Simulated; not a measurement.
# Si: single-point calculation

- system: Si (Imma, 2 atoms in the cell)
- method: DFT, PBE, plane waves, PAW

The structure was made by a generator, so it may or may not be a known phase.

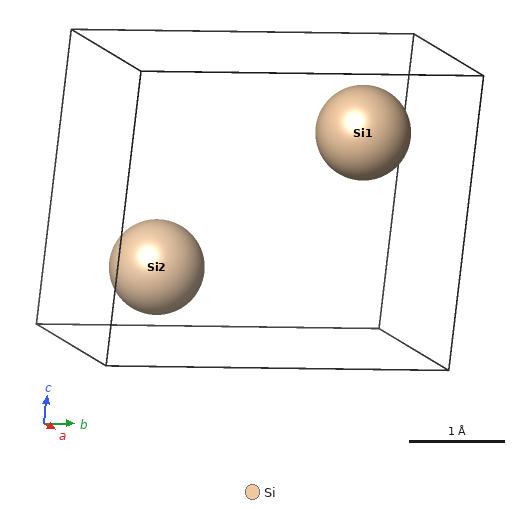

**Figure 1.** The structure (ball-and-stick view of the reduced cell, seen slightly off an axis; atoms are numbered from 1 in the order of the input).

**Input file**
```yaml
crystal:
  lattice:
    - [-2.4048902455, 2.4100972397, 1.3243967293]
    - [2.4048902455, -2.4100972397, 1.3243967293]
    - [2.4048902455, 2.4100972397, -1.3243967293]
  atoms:
    - { symbol: SIx, position: [0.3731943596, 0.6231943596, 0.75] }
    - { symbol: Si, position: [0.6268056404, 0.3768056404, 0.25] }
basis:
  ecutwfc: 420
kpoints:
  mp_grid: { grid: [24, 24, 24] }
hamiltonian:
  xc: pbe
scf:
  occupations: { method: gaussian, width: 0.1 }
  max_iter: 60
output:
  forces: true
  eigenvalues: true
  stress: true
```

Command:
```bash
dft run input.yaml --threads 1 --pin off --max-ram 2560MiB --backend cpu --events-out ev --progress --plain --runs-dir out
```

**What the program printed**
```
Error: YAML parse error: error: line 7 column 17: `SIx` is not an element symbol (H … Og, case-exact)
 --> <input>:7:17
  |
5 |     - [2.4048902455, 2.4100972397, -1.3243967293]
6 |   atoms:
7 |     - { symbol: SIx, position: [0.3731943596, 0.6231943596, 0.75] }
  |                 ^ `SIx` is not an element symbol (H … Og, case-exact)
8 |     - { symbol: Si, position: [0.6268056404, 0.3768056404, 0.25] }
9 | basis:
  |
```

**What the run reported**

| quantity | value |
| --- | --- |
| outcome | refused by the program |
| space group (tolerance 0.01 Å) | Imma (74) |
| hardware | 1 thread of Arm Neoverse V2, 24 GiB of memory available, shared host |

**What went wrong**

A setting was made wrong on purpose: an unknown element (`crystal.atoms[0].symbol`). The program refused the input: “YAML parse error: error: line 7 column 17: `SIx` is not an element symbol (H … Og, case-exact) --> <input>:7:17 | 5 | - [2.4048902455, 2.4100972397, -1.3243967293] 6 | atoms: 7 | - { symbol: SIx, position: [0.3731943596, 0.6231943596, 0.75] } | ^ `SIx` is not an element symbol (H … Og, case-exact) 8 | - { symbol: Si, …”

Time and hardware: the run behind this (2 atoms in its input) lasted 0.02 s of wall time on one thread of Arm Neoverse V2. The machine was shared with other jobs. The program was a development build.
